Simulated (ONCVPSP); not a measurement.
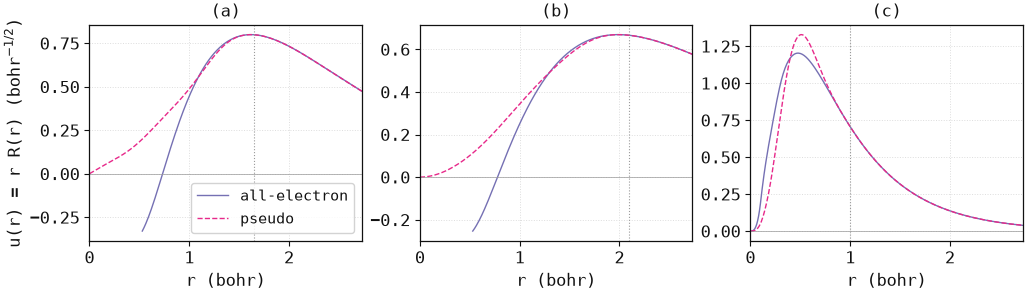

All-electron valence functions (solid) with their pseudo partners (dashed). Dotted lines mark the matching radii. The all-electron curves start outside the innermost oscillations, which aren't drawn.

ONCVPSP 4.0.1, PBE, scalar-relativistic. The levels are (a) -14.49 eV, (b) -5.20 eV, (c) -40.65 eV.

> Identify the atom and the shell in each panel.

Arsenic (As), core [Ar], valence 3d10 4s2 4p3 (neutral): (a) 4s, (b) 4p, (c) 3d.

> Are the pseudo-waves norm-conserving?

Yes. The ONCV scheme keeps the all-electron norm inside the radius.

The potential isn't sound: its ghost test gives GHOST(-) flagged for s at -272.6 eV; GHOST(+) flagged for p at 83.3 eV.

Time and hardware: the ONCVPSP run behind this took 3.1 s of wall time on one thread (processor not recorded).
